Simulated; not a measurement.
## Single-point calculation, with input and output: SiC

SiC (Fm-3m, 2 atoms in the cell), computed with DFT, PBE, PAW with the program's default frozen-core files, scalar-relativistic, no spin polarisation.

Its volume is 0.62 times that of the source entry. It belongs to a series of runs on one base structure; here: volume scaled by 0.62, to set the pressure. Figures and captions count atoms from 1; the log counts them from 0 in places.

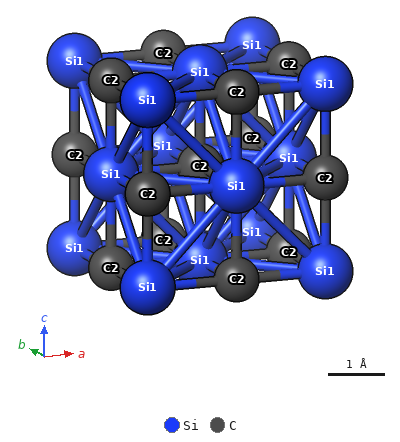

**Figure 1.** The input geometry (ball-and-stick view of the cell 4 times as large as that of the calculation, set on its symmetry axes, seen slightly off an axis; atoms are numbered from 1 in the order of the input). Near neighbours in the crystal (not all of them lie inside the picture): Si has 6 C at 1.73 Å and 12 Si at 2.45 Å; C has 6 Si at 1.73 Å.

The input
```yaml
crystal:
  lattice:
    - [0.0, 1.7299546793, 1.7299546793]
    - [1.7299546793, 0.0, 1.7299546793]
    - [1.7299546793, 1.7299546793, 0.0]
  atoms:
    - { symbol: Si, position: [0.0, 0.0, 0.0] }
    - { symbol: C, position: [0.5, 0.5, 0.5] }
kpoints:
  mp_grid: { grid: [18, 18, 18] }
scf:
  occupations: { method: fermi_dirac, width: 0.05 }
hamiltonian:
  xc: pbe
  pseudopotentials: { kind: paw }
output:
  forces: true
  stress: true
  eigenvalues: true
  write_density: true
  write_potential: true
  elf: true
  volumetric_format: npy
```

Machine: 1 thread of Intel Xeon (Granite Rapids), 64 GiB of memory available, shared host.

Launched with:
```bash
dft run input.yaml --threads 1 --pin off --max-ram 3584MiB --backend cpu --events-out ev --progress --plain --runs-dir out
```

The program's output
```
Engine: dft, x86_64-unknown-linux-gnu
Pseudopotentials: kind: paw
Pseudopotential: Si, paw, valence charge 4, recommended cutoff 420 eV (normal), Si.paw
Pseudopotential: C, paw, valence charge 4, recommended cutoff 420 eV (normal), C.paw
Functional definition: PBE
  parameter kappa = 0.804
  parameter beta = 0.06672455060314922
  exchange = pbe_x(kappa = kappa, mu = beta*pi^2/3)
  correlation = pbe_c(beta = beta)
Crystal: 2 atoms, lattice volume = 10.355 Å³
Basis set: ecut = 420 eV, 181 PW (Γ), exchange–correlation on 36×36×36 points (8 copies of the dense FFT grid, shifted against one another)
Bands: 8, of which v1, the nominal top of the filled ones, is band 4 counted from 1 (3 counted from 0)
Symmetry: 48 space group operations
Space group: Fm-3m (ITA 225), of the structure as read, at distance tolerance 2.2e-5 Å
k-points: 195 of 5832
Non-local potential: Si, projectors of the file, l = 0: 2, l = 1: 2, l = 2: 2
Non-local potential: C, projectors of the file, l = 0: 2, l = 1: 2, l = 2: 1
PAW form: soft (Blöchl's): semilocal exchange-correlation on the pseudo side does not see the compensation charge
PAW one-centre angular grid: Si, 110 points (default); XC on 64 Gauss nodes
PAW one-centre angular grid: C, 110 points (default); XC on 64 Gauss nodes
Initial density: superposition of atomic densities (neutral atoms: chi_scale 0, normalization atom), corrected by the library's trained network
Initial wavefunctions: pseudopotential atomic-orbital guess
Functional: x = pbe(κ = 0.804, μ = 0.2195149727645171), c = pbe(β = 0.06672455060314922)
SCF iter   1: F=—  HF=-881.506781 eV  |F-HF|=—  |Δ(HF+E_count)|=         —  Δρ=3.92e-2  dr2=1.32e-1  ethr=1.77e-3  ⟨swp⟩=6.0  Hψ=12778  notcnv=0
preconditioner: auto → none  [metal: Δε(μ)=0.079 eV  Ē_g=21.043 eV  σ=0.050 eV  W_gap=0.35  n_scr=0 (ndim 8)  ℏωp=32.6 eV  f_vac=0.000  D(μ)=0.06/eV (n_scr^D=0)]
SCF iter   2: F=—  HF=-881.460135 eV  |F-HF|=—  |Δ(HF+E_count)|=   4.66e-2  Δρ=6.95e-3  dr2=2.03e-3  ethr=1.65e-3  ⟨swp⟩=2.2  Hψ=4011  notcnv=0
SCF iter   3: F=—  HF=-881.460491 eV  |F-HF|=—  |Δ(HF+E_count)|=   3.56e-4  Δρ=3.02e-3  dr2=2.59e-4  ethr=2.54e-5  ⟨swp⟩=2.7  Hψ=2456  notcnv=0
SCF iter   4: F=—  HF=-881.460641 eV  |F-HF|=—  |Δ(HF+E_count)|=   1.50e-4  Δρ=8.43e-5  dr2=3.41e-7  ethr=3.23e-6  ⟨swp⟩=2.0  Hψ=2006  notcnv=0
SCF iter   5: F=—  HF=-881.460647 eV  |F-HF|=—  |Δ(HF+E_count)|=   5.86e-6  Δρ=1.06e-5  dr2=3.59e-9  ethr=4.26e-9  ⟨swp⟩=2.3  Hψ=2316  notcnv=0
SCF iter   6: F=-881.460647 eV  HF=-881.460647 eV  |F-HF|=6.14e-12  |Δ(HF+E_count)|=   1.80e-9  Δρ=6.26e-7  dr2=1.00e-11  ethr=4.49e-11  ⟨swp⟩=5.9  Hψ=10017  notcnv=0
SCF 1 converged in 6 iterations: F = -881.460647 eV  dr2 = 1.00e-11
  greatest PAW one-centre occupation: 0.733 electrons in one spin orbital (limit 2), on the C atom at site 1 (counted from 0), in its partial waves of l = 0
SCF converged after 6 iterations
Free energy (F): -881.460647 eV
Harris-Foulkes:  -881.460647 eV  (|F-HF|=6.14e-12)
Internal energy: -881.460334 eV  (E = F + TS)
E sigma→0 (E₀):  -881.460491 eV
Entropy (-TS):   -0.000313 eV (-0.157 meV/atom)
Fermi energy:    23.795366 eV
--- Per-component energies (eV) ---
  E_band       = 109.313657
  E_kinetic    = 176.651484
  E_local      = -23.831789  (includes V_loc(G=0)·N_el)
  E_nonlocal   = 57.966068
  E_hartree    = 17.863535
  E_xc         = -117.499737
  E_vxc        = -125.119581  (∫ρ·V_xc dr)
  E_paw        = -614.740332  (= ΣΔE_a)
  E_vpaw       = -12.079598  (= ΣTr[D̂ρ^β])
  E_aug_tail   = 0.000015  (compensation charges beyond the density's cutoff)
  E_ewald      = -377.869578
  E_smearing   = -0.000313  (= −TS)
  E_closure    = -0.000000  (closes the sum)
  Σ components = -881.460647   (vs F -881.460647, Δ=0.00e0)
--- Forces (eV/Å), atoms counted from 1 ---
  atom   1  Si    -0.00000000     0.00000000     0.00000000
  atom   2  C      0.00000000    -0.00000000     0.00000000
  max |Σ_I F_I| component: 3.71e-30 eV/Å
--- Stress (GPa, compression-positive) ---
      318.527982       0.000000      -0.000000
       -0.000000     318.527982      -0.000000
        0.000000       0.000000     318.527982
  P = ⅓ Tr σ = 318.5280 GPa (3185.280 kbar)
--- Band table (eV; the first three rows and the last of 195) ---
  k-point 0: bands = ["-0.9929", "23.8019", "23.8019", "23.8019", "32.7799", "32.7799", "32.7799", "40.1946"]
  k-point 1: bands = ["-0.8911", "23.2151", "23.6738", "23.6738", "32.6837", "33.0175", "33.0175", "39.4699"]
  k-point 2: bands = ["-0.5864", "21.6878", "23.3359", "23.3359", "32.5284", "33.6214", "33.6214", "38.2986"]
  k-point 194: bands = ["10.3390", "11.1186", "12.2691", "15.0338", "32.0902", "33.1193", "36.5956", "37.2564"]
```

File v_z.tsv
```
# z_ang	v_es[eV]	v_tot[eV]
# format = dft-planar-average/11
# xc	pbe
# density_cutoff_ev	1680
# datasets	Si=:simpson_from_first_knot:soft	C=:simpson_from_first_knot:soft
# lattice	0.000000000	1.729954679	1.729954679
# lattice	1.729954679	0.000000000	1.729954679
# lattice	1.729954679	1.729954679	0.000000000
# sites	2
# site	14	0.000000000	0.000000000	0.000000000
# site	6	1.729954679	1.729954679	1.729954679
0.000000	3.730485e-2	-1.455248e1
0.135918	4.529405e-1	-1.415418e1
0.271836	1.610415e0	-1.306012e1
0.407754	3.170147e0	-1.157961e1
0.543672	4.537131e0	-1.026246e1
0.679590	5.401560e0	-9.487203e0
0.815508	5.778657e0	-9.313970e0
0.951427	5.650396e0	-9.678210e0
1.087345	5.170347e0	-1.030216e1
1.223263	4.886836e0	-1.062497e1
1.359181	5.170347e0	-1.030216e1
1.495099	5.650396e0	-9.678210e0
1.631017	5.778657e0	-9.313970e0
1.766935	5.401560e0	-9.487203e0
1.902853	4.537131e0	-1.026246e1
2.038771	3.170147e0	-1.157961e1
2.174689	1.610415e0	-1.306012e1
2.310607	4.529405e-1	-1.415418e1
```

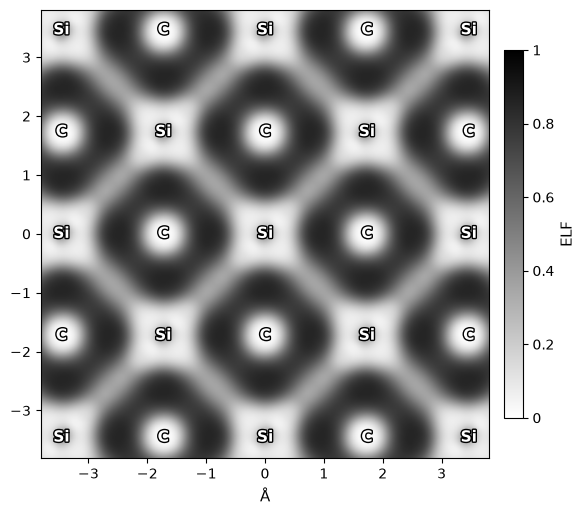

**Figure 2.** ELF on the (100) plane of the conventional cell. Si–C (1.73 Å): the ELF peaks at about 0.85 between the atoms (a shared electron pair). Si–Si (2.45 Å): the ELF is about 0.35 at the midpoint. Core electrons are frozen (PAW), so the fields are smoothed inside the atomic spheres.

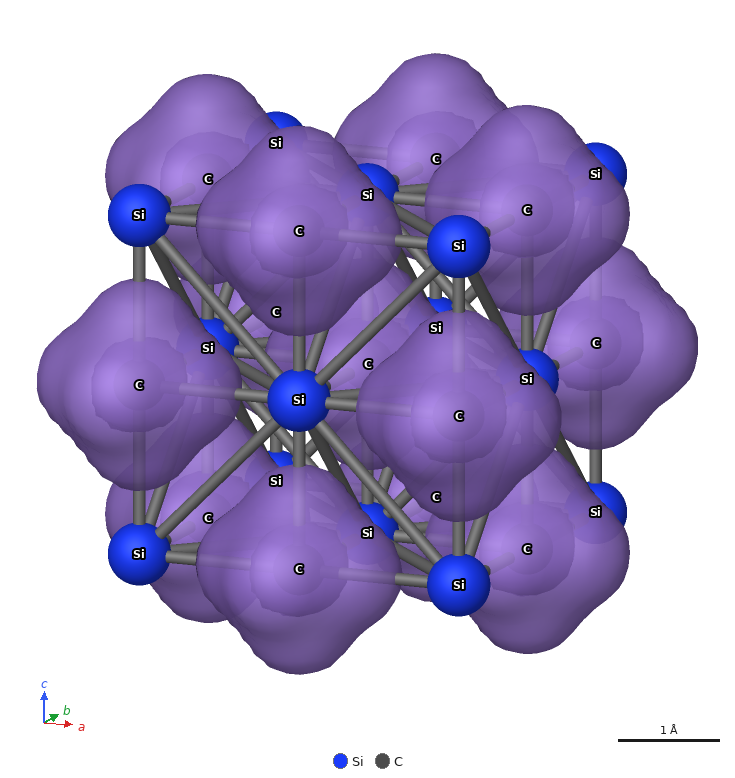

**Figure 3.** Isosurface of the ELF at 0.65 (purple), seen slightly off an axis. Core shells and regions of very low density are left out. Sticks mark near contacts. The outline is the cell set on symmetry axes. Values along the shortest contacts: Si–Si (2.45 Å): the ELF is about 0.35 at the midpoint.

Summary

```tsv
quantity	value
outcome	converged
space group (tolerance 0.01 Å)	Fm-3m (225)
electrons treated	8
free energy	−881.4606 eV
Fermi energy	23.795 eV
pressure	318.53 GPa
largest force (length of the vector)	under 0.001 eV/Å
wall time	1.3 s
peak memory	0.3 GiB
```

Notes

The cell is under a pressure of 319 GPa at this level, so it is not at its equilibrium volume.
